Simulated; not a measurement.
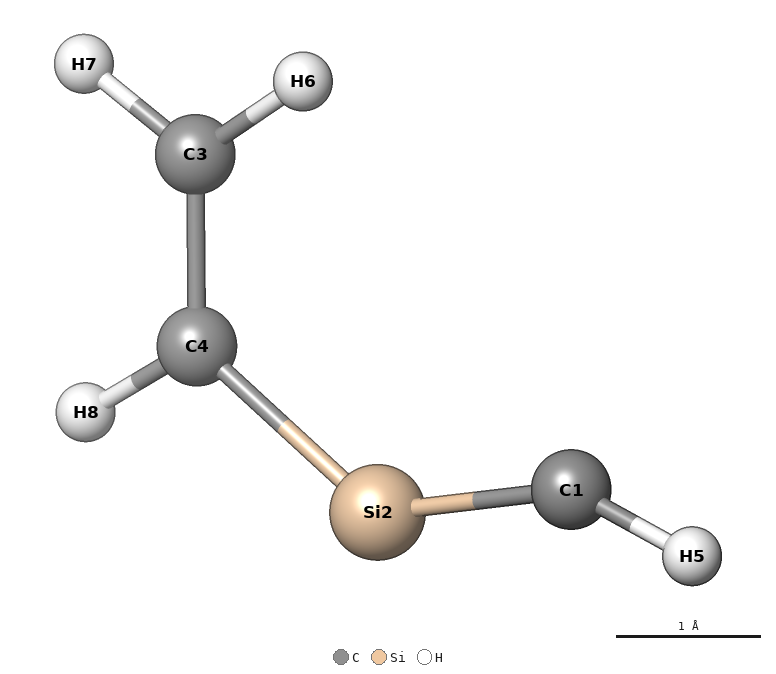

Orthographic view with a scale bar. Computed geometry: PBE-D4/def2-SVP optimisation. No frequency run is at hand to confirm it as a minimum.

Give an XYZ file in the frame of the picture: x to the right, y up, z towards the viewer, origin at the mean of the atomic positions.

```xyz
8
C3H4Si
C    1.80  -1.13   1.09
Si   0.45  -1.29   0.14
C   -0.82   1.20  -0.39
C   -0.81  -0.13  -0.59
H    2.64  -1.60   1.61
H   -0.07   1.71   0.23
H   -1.60   1.83  -0.86
H   -1.59  -0.59  -1.23
```

Time and hardware: the calculation behind this (8 atoms in its input) needed 21 s of wall time on 2 threads of Arm Neoverse V2. The host was shared, so the time is rough. The program was a development build.
